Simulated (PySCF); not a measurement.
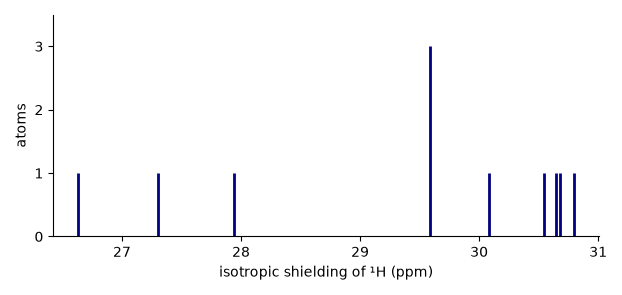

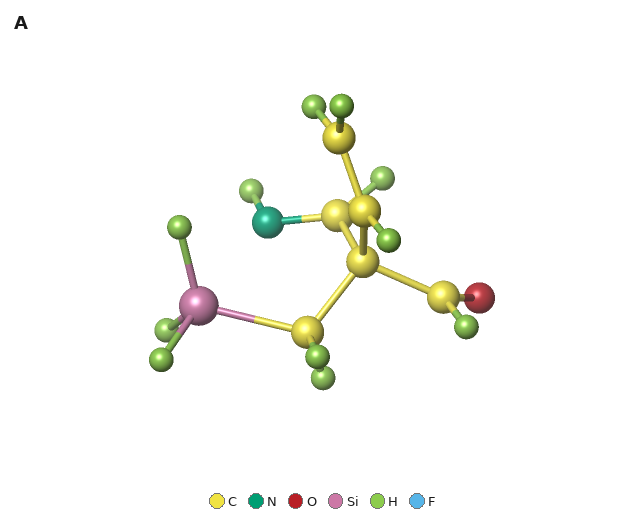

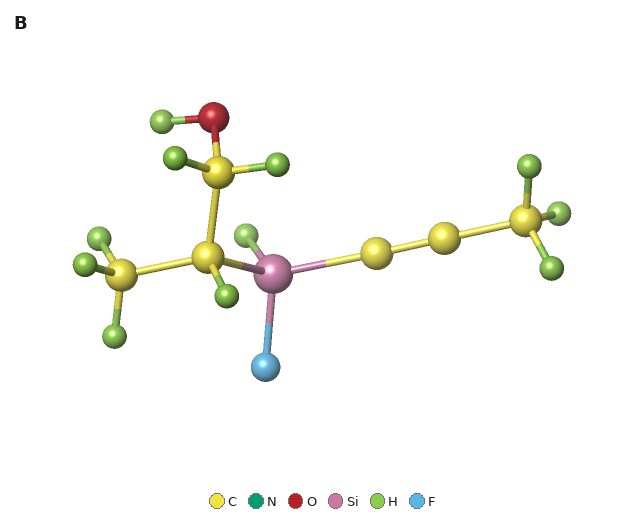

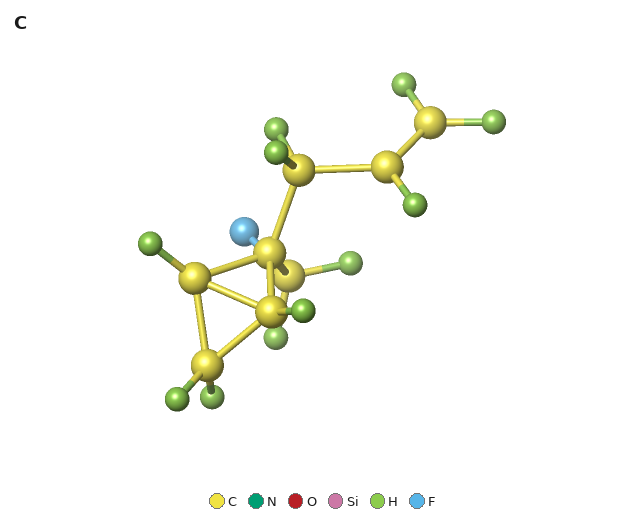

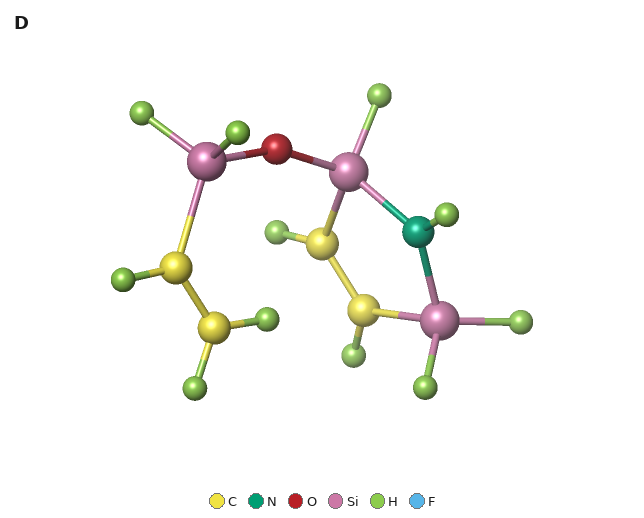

The sticks are computed shieldings of one of the molecules, for one fixed geometry (GFN2-xTB) with near-equal lines merged to their mean. Low shielding means a high chemical shift. Method: GIAO PBE0/pcSseg-1 NMR shielding, non-relativistic, gas phase (PySCF 2.14.0).

Question: Match the spectrum to a structure.

Answer: B, `CC#C[Si@@H](F)[C@H](C)CO`. Its 11 H atoms give lines at 26.63, 27.31, 27.94, 29.58 (3 atoms), 30.09, 30.54, 30.64, 30.68, 30.80 ppm.

The geometry is semi-empirical. Around Si such bond lengths and angles can be off by a tenth of an ångström or more and by several degrees, and values that hang on the shape move with them.

Run times: 4 timed runs behind this (PBE0/pcSseg-1 NMR shielding; inputs of 20 atoms) needed 74 to 99 s of wall time each, on one thread of Arm Neoverse N1. The hosts were shared, so the times are rough.
